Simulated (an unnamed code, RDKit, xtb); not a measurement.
# CH12N2Si3: ranking a sample of isomers

A sample of isomers of CH12N2Si3 is drawn. Aim: find which of them has the lowest free energy at 298.15 K, then its properties. The sample is small against all isomers, and the most stable one of this formula need not be in it.

The funnel: GFN2-xTB relaxations, single points with a density functional, relaxations at B3LYP-D3(BJ)/def2-SVP, harmonic vibrations (at GFN2-xTB), and a last energy at a higher level. All values are calculated.

**1. Candidates**

Isomers were taken from a list of plausible structures; this is a sample, not all of them. That gives 8 candidates.

```csv
label,SMILES,spin
c181,N[SiH2][C@@H]([SiH3])N[SiH3],singlet
c341,N[Si](N)([SiH3])C[SiH3],singlet
c397,C[SiH2]N([SiH3])[SiH2]N,singlet
c472,CN[Si@@H]([SiH3])N[SiH3],singlet
c719,N[SiH2]C[SiH2]N[SiH3],singlet
c791,[SiH3]NC[SiH2]N[SiH3],singlet
c903,C[SiH](N[SiH3])N[SiH3],singlet
c938,CN[SiH2]N([SiH3])[SiH3],singlet
```

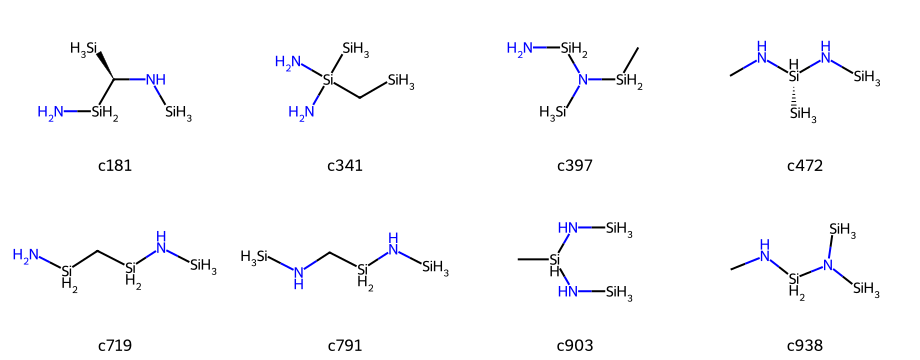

Structural formulas of the candidates.

Candidates are built by distance geometry, with a force field where one applies, in up to four conformers (letters a to d).

**2. Cheap relaxation of all starts**

All 32 starts are relaxed the same way. One of them, c938d (taken from a list of plausible isomers, embedded by distance geometry and MMFF94), in full:

start.xyz

```xyz
18
c938d
C      1.266226     1.541211     0.372457
N      0.770056     0.266626     0.163892
N     -1.169337    -1.592818    -0.742852
Si    -0.359847    -0.205722    -1.090883
Si    -2.147149    -1.518700     0.612459
Si    -0.240964    -2.983051    -0.867870
H      0.519901     2.261664     0.467710
H      1.920615     1.536110     1.284878
H      1.954556     1.802225    -0.520988
H      1.496440    -0.506210     0.134674
H      0.426569    -0.292048    -2.307506
H     -1.326967     0.969861    -1.260879
H     -3.074395    -2.738931     0.604548
H     -1.363018    -1.615813     1.889219
H     -2.968230    -0.320327     0.640933
H      0.368552    -3.074254    -2.206781
H     -1.062753    -4.187411    -0.689063
H      0.821868    -2.994986     0.157832
```

Command:

```
$ xtb start.xyz --gfn 2 --opt
```

Standard output (excerpt; [...] marks lines left out):

```text
* xtb version 6.7.1
[...]
          :  # basis functions                  54          :
[...]
          :  # electrons                        38          :
[...]
          :  Hamiltonian                  GFN2-xTB          :
[...]
          :  net charge                          0          :
          :  unpaired electrons                  0          :
[...]
   *** convergence criteria satisfied after 13 iterations ***
[...]
   *** GEOMETRY OPTIMIZATION CONVERGED AFTER 22 ITERATIONS ***
[...]
   *** convergence criteria satisfied after 3 iterations ***
[...]
         ::                     SUMMARY                     ::
         :::::::::::::::::::::::::::::::::::::::::::::::::::::
         :: total energy             -19.384096798216 Eh    ::
         :: gradient norm              0.000271821673 Eh/a0 ::
         :: HOMO-LUMO gap              4.629462817833 eV    ::
         ::.................................................::
         :: SCC energy               -19.596871952157 Eh    ::
         :: -> isotropic ES            0.063259466535 Eh    ::
         :: -> anisotropic ES          0.007142186254 Eh    ::
         :: -> anisotropic XC          0.004493464220 Eh    ::
         :: -> dispersion             -0.015576479880 Eh    ::
         :: repulsion energy           0.212775153941 Eh    ::
         :: add. restraining           0.000000000000 Eh    ::
         :: total charge               0.000000000000 e     ::
         :::::::::::::::::::::::::::::::::::::::::::::::::::::
[...]
        19        2.0000           -0.3655061              -9.9459 (HOMO)
        20                         -0.1953765              -5.3165 (LUMO)
[...]
     #   Z          covCN         q      C6AA      α(0)
     1   6          3.719    -0.027    21.171     6.572
     2   7          2.588    -0.332    28.556     7.936
     3   7          2.459    -0.524    34.156     8.679
     4  14          3.891     0.534    95.925    18.732
     5  14          3.935     0.504    96.615    18.797
     6  14          3.934     0.503    96.628    18.799
     7   1          0.925     0.033     2.547     2.496
     8   1          0.924     0.041     2.435     2.440
     9   1          0.924     0.022     2.706     2.573
    10   1          0.861     0.148     1.415     1.863
    11   1          0.916    -0.103     5.673     3.725
    12   1          0.919    -0.105     5.751     3.751
    13   1          0.918    -0.119     6.290     3.923
    14   1          0.917    -0.109     5.887     3.795
[...]
     #   Z sym  total        # sym  WBO       # sym  WBO       # sym  WBO
 ---------------------------------------------------------------------------
     1   6      3.983 --     2      1.041     7      0.994     8      0.982
                             9      0.981
     2   7      3.258 --     4      1.132     1      1.041    10      0.961
     3   7      3.286 --     6      1.045     5      1.030     4      0.941
     4  14      3.812 --     2      1.132     3      0.941    12      0.879
                            11      0.875
     5  14      3.695 --     3      1.030    15      0.892    13      0.890
                            14      0.889
     6  14      3.709 --     3      1.045    16      0.890    17      0.889
                            18      0.885
     7   1      0.999 --     1      0.994
     8   1      0.998 --     1      0.982
     9   1      1.000 --     1      0.981
[...]
molecular dipole:
                 x           y           z       tot (Debye)
 q only:        0.317       0.231       0.075
   full:        0.608       0.242       0.150       1.706
molecular quadrupole (traceless):
[...]
          | TOTAL ENERGY              -19.384096798216 Eh   |
          | GRADIENT NORM               0.000271821673 Eh/α |
          | HOMO-LUMO GAP               4.629462817833 eV   |
           -------------------------------------------------
[...]
```

**3. Distinct minima at GFN2-xTB**

32 of the 32 relaxations converged. 32 distinct structures remain, the lowest 22 here:

```
label  start              SMILES after     spin  energy (kcal/mol)
c938d  drawn   CN[SiH2]N([SiH3])[SiH3]  singlet                0.0
c938a  drawn   CN[SiH2]N([SiH3])[SiH3]  singlet                0.2
c903c  drawn    C[SiH](N[SiH3])N[SiH3]  singlet                0.4
c903a  drawn    C[SiH](N[SiH3])N[SiH3]  singlet                0.4
c903d  drawn    C[SiH](N[SiH3])N[SiH3]  singlet                0.4
c903b  drawn    C[SiH](N[SiH3])N[SiH3]  singlet                0.6
c938c  drawn   CN[SiH2]N([SiH3])[SiH3]  singlet                0.9
c938b  drawn   CN[SiH2]N([SiH3])[SiH3]  singlet                1.3
c397d  drawn   C[SiH2]N([SiH3])[SiH2]N  singlet                5.2
c397a  drawn   C[SiH2]N([SiH3])[SiH2]N  singlet                5.3
c397c  drawn   C[SiH2]N([SiH3])[SiH2]N  singlet                5.4
c397b  drawn   C[SiH2]N([SiH3])[SiH2]N  singlet                5.9
c791a  drawn     [SiH3]NC[SiH2]N[SiH3]  singlet               18.4
c791d  drawn     [SiH3]NC[SiH2]N[SiH3]  singlet               18.6
c791c  drawn     [SiH3]NC[SiH2]N[SiH3]  singlet               19.2
c791b  drawn     [SiH3]NC[SiH2]N[SiH3]  singlet               19.5
c719c  drawn     N[SiH2]C[SiH2]N[SiH3]  singlet               23.5
c719b  drawn     N[SiH2]C[SiH2]N[SiH3]  singlet               23.7
c472b  drawn  CN[Si@@H]([SiH3])N[SiH3]  singlet               24.5
c472a  drawn  CN[Si@@H]([SiH3])N[SiH3]  singlet               24.7
c719d  drawn     N[SiH2]C[SiH2]N[SiH3]  singlet               24.9
c719a  drawn     N[SiH2]C[SiH2]N[SiH3]  singlet               25.1
```

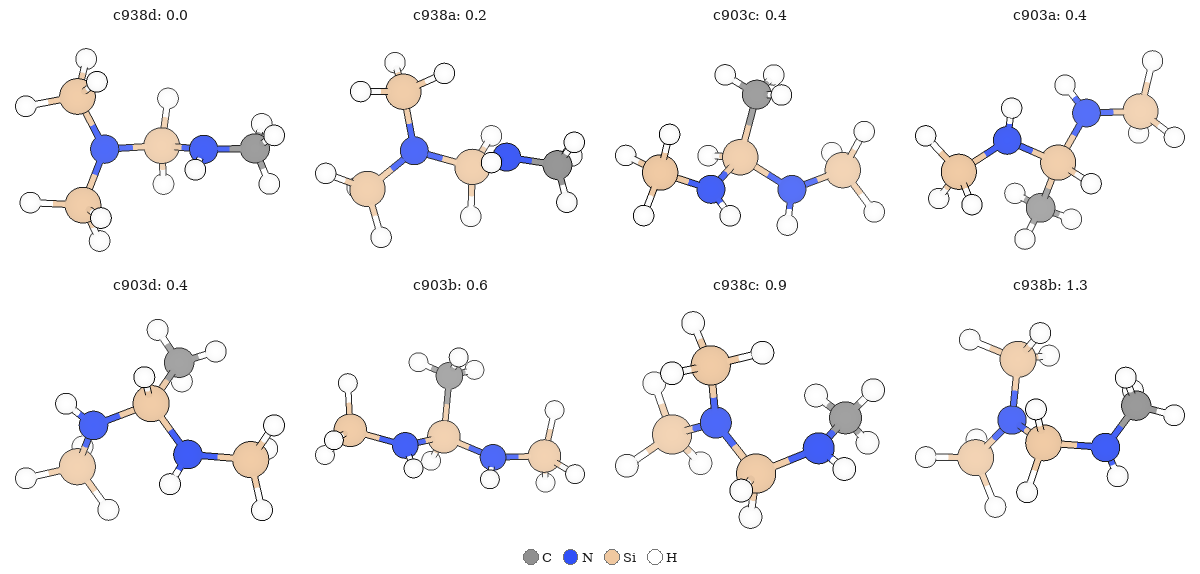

The 8 lowest minima that did not fall apart, with their GFN2-xTB energies in kcal/mol.

**4. Single points on the low minima**

A choice of the minima (the low ones first, few conformers of a pattern, up to a cap) and the lowest that fell apart get a single point at r2SCAN-D4/def2-SVP on the tight-binding geometry, and one at HF/STO-3G for comparison. The lowest singlets are also tried as triplets at the same geometry (label ending in t). Within 30 kcal/mol but not screened, among others: c903d, c903b, c938c, c938b, c397c, c397b, c791c, c791b, c719d, c719a and 2 more. The first, c938d:

input.yaml

```yaml
crystal:
  periodic: [false, false, false]
  atoms:
    - symbol: C
      position_ang: [1.571822, 1.582004, 0.154591]
    - symbol: "N"
      position_ang: [0.813746, 0.356493, 0.223381]
    - symbol: N
      position_ang: [-1.049376, -1.602891, -0.472766]
    - symbol: Si
      position_ang: [-0.417326, -0.034039, -0.906113]
    - symbol: Si
      position_ang: [-2.342256, -1.696006, 0.686446]
    - symbol: Si
      position_ang: [-0.142365, -3.022058, -0.895874]
    - symbol: H
      position_ang: [0.912249, 2.375795, -0.187140]
    - symbol: H
      position_ang: [1.956171, 1.845722, 1.141740]
    - symbol: H
      position_ang: [2.415504, 1.518086, -0.541559]
    - symbol: H
      position_ang: [1.357617, -0.403927, 0.603546]
    - symbol: H
      position_ang: [0.006554, -0.131089, -2.311474]
    - symbol: H
      position_ang: [-1.459638, 0.981021, -0.762632]
    - symbol: H
      position_ang: [-2.981065, -3.001155, 0.519126]
    - symbol: H
      position_ang: [-1.838198, -1.564219, 2.058801]
    - symbol: H
      position_ang: [-3.285476, -0.621372, 0.384775]
    - symbol: H
      position_ang: [0.497744, -2.780189, -2.188291]
    - symbol: H
      position_ang: [-1.074471, -4.144068, -0.976448]
    - symbol: H
      position_ang: [0.890887, -3.310684, 0.111671]
basis:
  gaussian:
    orbitals: def2-SVP
total_charge: 0
scf:
  lower_state_search: off
hamiltonian:
  xc: {name: r2SCAN}
  dispersion: d4
```

Command:

```
$ dft run input.yaml --threads 4 --pin off --max-ram 7830MiB --events-out events.jsonl --progress --plain --runs-dir runs
```

Standard output (excerpt; [...] marks lines left out):

```text
Warning: RAYON_NUM_THREADS=4 ignored (pool sized by the plan → 4); use --threads N
Functional definition: r2SCAN
  name "r2SCAN"
[...]
1786 factors; their error is unknown
[...]
mean field -27832.08657393 eV, -1022.8103163262 hartree, gradient 8.2e-6 eV, S^2 0.000000; 0 other end points of the search recorded, 0 dependent functions left out
reference -27832.08658779 eV, -1022.8103168355 hartree; 37, 37 occupied and 119, 119 virtual orbitals, 1786 factors
Total energy: -27832.21868857 eV, -1022.8151714496 hartree
Checks for a lower state left out: stability, starts, cluster_reference, orbital_swaps, neighbouring_geometries, increment
```

Wall time 2.3 s (4 threads of Arm Neoverse V1, shared host); peak memory 0.22 GiB.

Relative energies in kcal/mol, each column from its lowest structure that stays in one piece:

```
 label                    SMILES     spin  GFN2-xTB  HF/STO-3G  r2SCAN-D4/def2-SVP
 c397d   C[SiH2]N([SiH3])[SiH2]N  singlet       5.2        3.3                 0.0
 c397a   C[SiH2]N([SiH3])[SiH2]N  singlet       5.3        3.5                 0.1
 c903a    C[SiH](N[SiH3])N[SiH3]  singlet       0.4        0.0                 1.5
 c903c    C[SiH](N[SiH3])N[SiH3]  singlet       0.4        0.3                 1.9
 c719c     N[SiH2]C[SiH2]N[SiH3]  singlet      23.5       16.1                15.1
 c719b     N[SiH2]C[SiH2]N[SiH3]  singlet      23.7       16.2                15.8
 c938a   CN[SiH2]N([SiH3])[SiH3]  singlet       0.2       16.4                19.3
 c938d   CN[SiH2]N([SiH3])[SiH3]  singlet       0.0       16.4                19.8
 c472a  CN[Si@@H]([SiH3])N[SiH3]  singlet      24.7       25.4                33.5
 c472b  CN[Si@@H]([SiH3])N[SiH3]  singlet      24.5       25.3                33.8
 c791d     [SiH3]NC[SiH2]N[SiH3]  singlet      18.6       30.4                35.8
 c791a     [SiH3]NC[SiH2]N[SiH3]  singlet      18.4       32.4                37.2
c397dt   C[SiH2]N([SiH3])[SiH2]N  triplet         –          –               137.2
c903at    C[SiH](N[SiH3])N[SiH3]  triplet         –          –               137.3
```

Measured from c397d, GFN2-xTB misplaces c938d by 25 kcal/mol against r2SCAN-D4/def2-SVP, so minima dropped on its energies alone could hide the lowest isomer.

**5. Refinement at B3LYP-D3(BJ)/def2-SVP**

4 candidates are relaxed at B3LYP-D3(BJ)/def2-SVP (chosen among the lowest in one piece, one conformer a pattern). The first, c397d:

input.yaml

```yaml
crystal:
  periodic: [false, false, false]
  atoms:
    - symbol: C
      position_ang: [1.219902, 0.168888, -0.865399]
    - symbol: "N"
      position_ang: [-1.396500, -0.873989, 0.163170]
    - symbol: "N"
      position_ang: [-2.632448, -2.910220, 1.589331]
    - symbol: Si
      position_ang: [-0.324108, -0.867526, -1.207138]
    - symbol: Si
      position_ang: [-1.184777, 0.212833, 1.509563]
    - symbol: Si
      position_ang: [-2.762059, -1.961824, 0.158594]
    - symbol: H
      position_ang: [0.968344, 1.206594, -0.676390]
    - symbol: H
      position_ang: [1.765380, -0.199034, -0.003070]
    - symbol: H
      position_ang: [1.890353, 0.140702, -1.717843]
    - symbol: H
      position_ang: [0.084829, -2.254190, -1.487446]
    - symbol: H
      position_ang: [-1.038977, -0.323757, -2.374051]
    - symbol: H
      position_ang: [-1.075852, 1.586290, 1.004129]
    - symbol: H
      position_ang: [0.040841, -0.150613, 2.235811]
    - symbol: H
      position_ang: [-2.342327, 0.096932, 2.390046]
    - symbol: H
      position_ang: [-2.707775, -2.694435, -1.110860]
    - symbol: H
      position_ang: [-4.019886, -1.225334, 0.279048]
    - symbol: H
      position_ang: [-3.340428, -3.600901, 1.775780]
    - symbol: H
      position_ang: [-1.725432, -3.266390, 1.844860]
basis:
  gaussian:
    orbitals: def2-SVP
hamiltonian:
  xc: {name: B3LYP}
  dispersion: d3bj
scf:
  lower_state_search: "off"
relax:
  f_tol: 0.006
```

Command:

```
$ dft run input.yaml --threads 4 --pin off --max-ram 7830MiB --events-out events.jsonl --progress --plain --runs-dir runs
```

Standard output (excerpt; [...] marks lines left out):

```text
Warning: RAYON_NUM_THREADS=4 ignored (pool sized by the plan → 4); use --threads N
[...]
Functional definition: B3LYP
  name "B3LYP"
[...]
1652 factors; integrals over basis functions are off by at most 5.2e-4 eV
[...]
mean field -27839.24507587 eV, -1023.0733864200 hartree, gradient 7.7e-6 eV, S^2 0.000000; 0 other end points of the search recorded, 0 dependent functions left out
[...]
reference -27839.24541980 eV, -1023.0733990595 hartree; 37, 37 occupied and 119, 119 virtual orbitals, 1652 factors
relax step   1: F+E_penalty+E_count = -27840.17285715 eV  Δ(F+E_penalty+E_count) = +0.000e0 eV  max|allowed force component| = 6.038e-1 eV/Å  Δτ_max = 0.0000 Å  (15 SCF iters, accepted)
[...]
relax step  10: F+E_penalty+E_count = -27840.32967083 eV  Δ(F+E_penalty+E_count) = -3.996e-4 eV  max|allowed force component| = 1.904e-2 eV/Å  Δτ_max = 0.0465 Å  (18 SCF iters, accepted)
[...]
Atom 9 at    -0.851120    -1.311667    -2.415356 Å, force     0.000836     0.000091     0.003073 eV/Å
Atom 10 at    -1.018352     1.026048    -1.809454 Å, force    -0.000620    -0.001812     0.001219 eV/Å
Atom 11 at    -0.883991     1.546748     1.076922 Å, force     0.000170     0.000308     0.000460 eV/Å
Atom 12 at    -0.736900    -0.257765     2.662868 Å, force     0.000659     0.000367     0.000181 eV/Å
Atom 13 at    -2.909727     0.526248     1.925992 Å, force     0.000156     0.000046     0.000198 eV/Å
Atom 14 at    -1.495273    -3.340821    -0.583593 Å, force    -0.001649     0.000057    -0.000276 eV/Å
Atom 15 at    -3.668205    -2.276156    -0.375930 Å, force     0.000803    -0.000901     0.000205 eV/Å
Atom 16 at    -3.397613    -2.993274     2.224028 Å, force     0.003441     0.002335    -0.001913 eV/Å
Atom 17 at    -1.733985    -2.999310     2.458164 Å, force     0.000344    -0.000494     0.002273 eV/Å
Dipole moment:     0.053104    -0.268428     0.240468 e Å
Checks for a lower state left out: stability, starts, cluster_reference, orbital_swaps, neighbouring_geometries, increment
```

Run time: 96 s. Hardware: 4 threads of Arm Neoverse V1, shared host; peak memory 0.43 GiB.

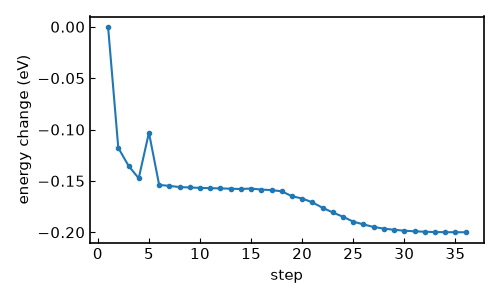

Energy along the run, all evaluated steps.

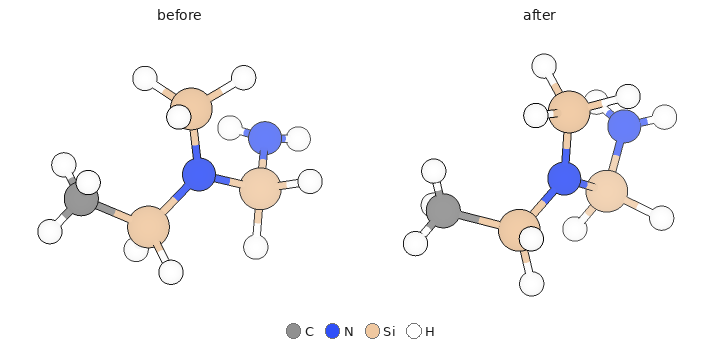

Before and after, at one scale.

After the run. Some bond lengths: C1–Si4 1.879 Å, N2–Si4 1.761 Å, N2–Si5 1.760 Å, N2–Si6 1.753 Å, N3–Si6 1.731 Å, C1–H7 1.102 Å, C1–H8 1.102 Å, C1–H9 1.102 Å, Si4–H10 1.493 Å, Si4–H11 1.493 Å, Si5–H12 1.495 Å, Si5–H13 1.492 Å, Si5–H14 1.490 Å, Si6–H15 1.493 Å, Si6–H16 1.492 Å, N3–H17 1.014 Å. Some angles: C1–Si4–N2 111.6°, Si4–N2–Si5 120.3°, Si4–N2–Si6 122.1°, Si5–N2–Si6 117.5°, N2–Si6–N3 107.0°, C1–Si4–H10 110.1°, C1–Si4–H11 109.4°, N2–Si4–H10 107.1°, N2–Si4–H11 110.2°, Si4–C1–H7 110.7°.

**6. The relaxed candidates**

```
label     spin  r2SCAN-D4/def2-SVP (kcal/mol)  B3LYP-D3(BJ)/def2-SVP, relaxed (kcal/mol)     time
c397d  singlet                            0.0                                        0.0     96 s
c903a  singlet                            1.5                                        0.3     70 s
c719c  singlet                           15.1                                       16.5     67 s
c938a  singlet                           19.3                                       16.6  1.7 min
```

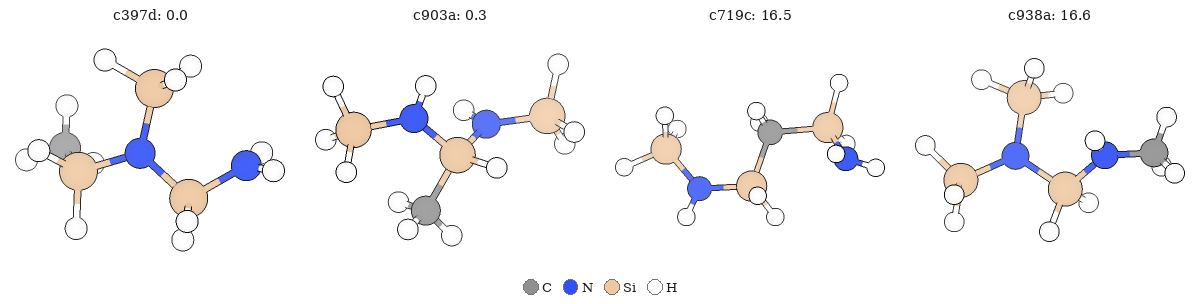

The relaxed structures, with energies at B3LYP-D3(BJ)/def2-SVP in kcal/mol.

**7. Vibrations and thermal terms**

The lowest few in one piece go on as finalists (c938a drops out). In this search the thermal terms come from GFN2-xTB at its own nearest minimum. The first, c397d:

start.xyz

```xyz
18
c397d
C      1.306514    -0.246034    -1.035818
N     -1.428554    -0.807073     0.093253
N     -2.497803    -2.696335     1.863017
Si    -0.545358    -0.313010    -1.347892
Si    -1.509443     0.254923     1.494220
Si    -2.286158    -2.333450     0.183705
H      1.542330     0.482960    -0.243715
H      1.681059    -1.231706    -0.716380
H      1.851660     0.053702    -1.945895
H     -0.851120    -1.311667    -2.415356
H     -1.018352     1.026048    -1.809454
H     -0.883991     1.546748     1.076922
H     -0.736900    -0.257765     2.662868
H     -2.909727     0.526248     1.925992
H     -1.495273    -3.340821    -0.583593
H     -3.668205    -2.276156    -0.375930
H     -3.397613    -2.993274     2.224028
H     -1.733985    -2.999310     2.458164
```

Command:

```
$ xtb start.xyz --gfn 2 --ohess tight
```

Standard output (excerpt; [...] marks lines left out):

```text
* xtb version 6.7.1
[...]
          :  # basis functions                  54          :
[...]
          :  # electrons                        38          :
[...]
          :  Hamiltonian                  GFN2-xTB          :
[...]
          :  net charge                          0          :
          :  unpaired electrons                  0          :
[...]
   *** convergence criteria satisfied after 14 iterations ***
[...]
   *** GEOMETRY OPTIMIZATION CONVERGED AFTER 35 ITERATIONS ***
[...]
   *** convergence criteria satisfied after 3 iterations ***
[...]
         ::                     SUMMARY                     ::
         :::::::::::::::::::::::::::::::::::::::::::::::::::::
         :: total energy             -19.375577019407 Eh    ::
         :: gradient norm              0.000108831874 Eh/a0 ::
         :: HOMO-LUMO gap              4.747036608142 eV    ::
         ::.................................................::
         :: SCC energy               -19.599576797524 Eh    ::
         :: -> isotropic ES            0.067953303560 Eh    ::
         :: -> anisotropic ES          0.008530062894 Eh    ::
         :: -> anisotropic XC          0.004533317169 Eh    ::
         :: -> dispersion             -0.015740495920 Eh    ::
         :: repulsion energy           0.223999778117 Eh    ::
         :: add. restraining           0.000000000000 Eh    ::
         :: total charge              -0.000000000000 e     ::
         :::::::::::::::::::::::::::::::::::::::::::::::::::::
[...]
        19        2.0000           -0.3596441              -9.7864 (HOMO)
        20                         -0.1851935              -5.0394 (LUMO)
[...]
molecular dipole:
                 x           y           z       tot (Debye)
 q only:       -0.114      -0.281       0.165
   full:        0.182      -0.453       0.316       1.478
molecular quadrupole (traceless):
[...]
          | TOTAL ENERGY              -19.375577019407 Eh   |
          | TOTAL ENTHALPY            -19.237698638809 Eh   |
          | TOTAL FREE ENERGY         -19.288016997411 Eh   |
          | GRADIENT NORM               0.000108832851 Eh/α |
[...]
```

**8. Thermal terms of the finalists**

As xtb prints them, at 298.15 K, with its own treatment of low modes:

```csv
label,SMILES,spin,lowest mode (cm⁻¹),zero-point (kcal/mol),G − E (kcal/mol)
c397d,C[SiH2]N([SiH3])[SiH2]N,singlet,17,78.3,54.9
c903a,C[SiH](N[SiH3])N[SiH3],singlet,26,78.0,54.0
c719c,N[SiH2]C[SiH2]N[SiH3],singlet,24,78.0,54.3
```

[end of part 1 of 2]
